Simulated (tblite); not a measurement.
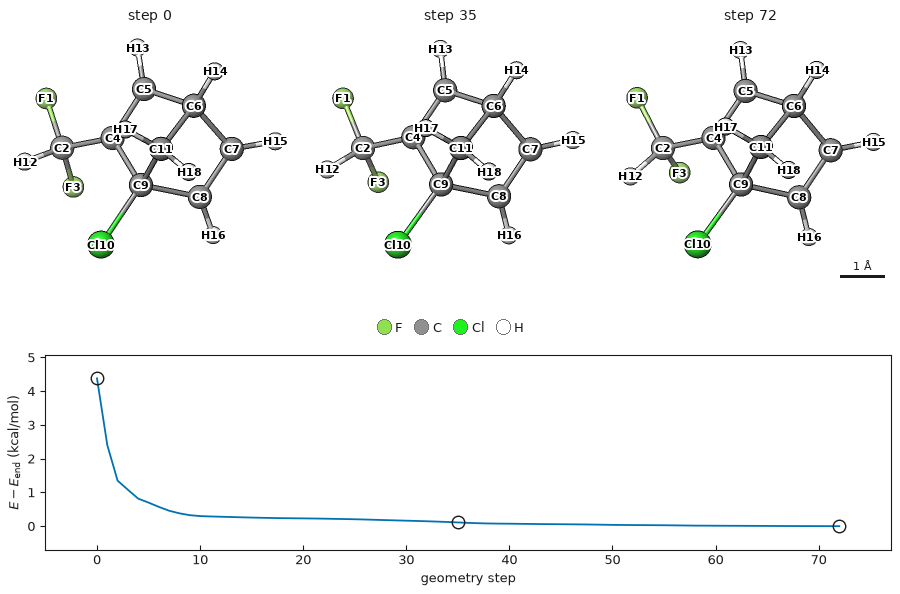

Frames of a relaxation of C₈H₇ClF₂, marked on the history of the run. A ball-and-stick model, seen at a tilt.

These are results of GFN2-xTB geometry optimisation, gas phase in tblite, not measurements. 

**Describe the path.**

The largest move after the best rigid fit is that of F3, 0.43 Å. By element the largest moves are F 0.43 Å, H 0.39 Å, C 0.09 Å, Cl 0.08 Å. Among the contacts that change: C4–C5 1.366 → 1.330 Å, C9–Cl10 1.728 → 1.760 Å, C7–C8 1.352 → 1.324 Å, C4–C9 1.500 → 1.528 Å. Bond angles that change, for instance: C7–C8–H16 126.2° → 130.3°, Cl10–C9–C11 113.2° → 117.3°, C11–C6–H14 114.6° → 118.1°. Among other motions, torsion angles change about C2–C4 by about 25°. Over 72 geometry steps the energy falls by 4.38 kcal/mol. From step 0 to 35: H12 moves most (0.20 Å), energy −4.27 kcal/mol. From step 35 to 72: F3 moves most (0.26 Å), energy −0.11 kcal/mol.

Cost: the GFN2-xTB geometry optimisation behind this (18 atoms in its input) took 1.9 s (wall time) on one thread of Intel Xeon at 2.5 GHz, with a peak memory of 0.18 GiB. The host was shared, so the time is rough.
